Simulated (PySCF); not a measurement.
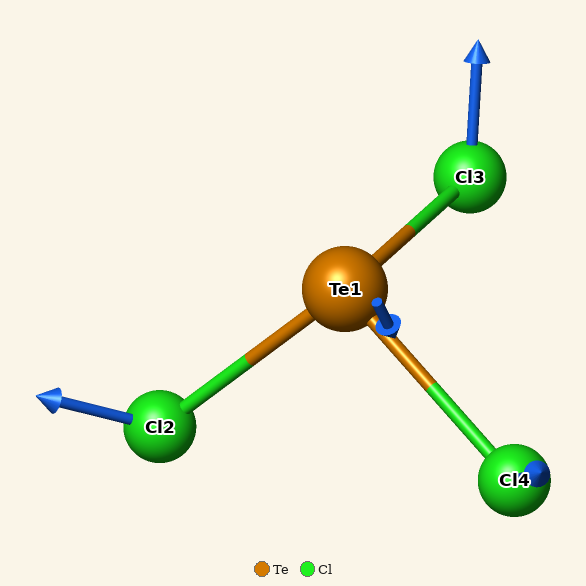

The arrows show one normal mode. Charge +1, singlet. Harmonic vibrations computed with RKS-based PBE, Te def2-SVP with ECP28, Cl def2-SVP; scalar-relativistic core potentials; density fitting (PySCF 2.14.0) at a stationary point of the same level.

**Describe the motion.**

Mostly Cl–Te–Cl bending.

**At what wavenumber does it lie?**

144 cm⁻¹, symmetry a1 in C3v, infrared intensity 2.1 km/mol; it is mode 3 of 6 counted from the lowest.

Cost: the PySCF run behind this (4 atoms in its input) took 25 s of wall time on 4 threads (processor not recorded).
